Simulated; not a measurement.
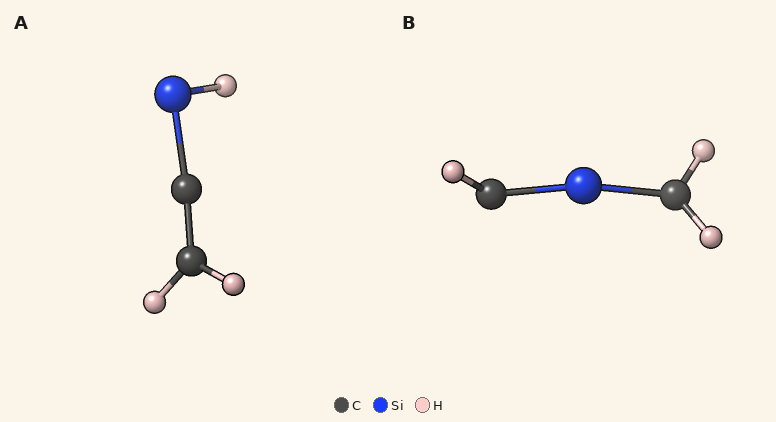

2 stationary structures of one formula. State: charge −1, singlet. Geometries: PBE0-D4/def2-TZVPD. Electronic energies: B3LYP-D4/def2-TZVPPD, without zero-point energy. No frequency run is at hand to confirm each as a minimum.

**Which is lowest in energy, and by how much?**

A is lowest (Cs); B lies 162.6 kJ/mol above it (Cs).

Give E(B) − E(A) in kJ/mol at these levels too: B3LYP-D4/def2-TZVPPD; ωB97M-V/def2-TZVPPD; r2SCAN-D4/def2-TZVPPD; RHF-CCSD(T) (frozen core)/def2-TZVPPD; PBE0-D4/def2-TZVPPD; PBE-D4/def2-TZVPPD; PBE0-D4/def2-TZVPD.

```
                                level  E(B) − E(A) (kJ/mol)
                 B3LYP-D4/def2-TZVPPD                +162.6
                  ωB97M-V/def2-TZVPPD                +160.2
                r2SCAN-D4/def2-TZVPPD                +151.3
RHF-CCSD(T) (frozen core)/def2-TZVPPD                +147.1
                  PBE0-D4/def2-TZVPPD                +159.1
                   PBE-D4/def2-TZVPPD                +150.8
                   PBE0-D4/def2-TZVPD                +160.3
```

Time and hardware: 14 timed runs behind this (inputs of 6 atoms) took 1.7 to 26 s of wall time each (median 3.3 s), on 2 threads of Arm Neoverse V1. The hosts were shared with other jobs. The program was a development build.
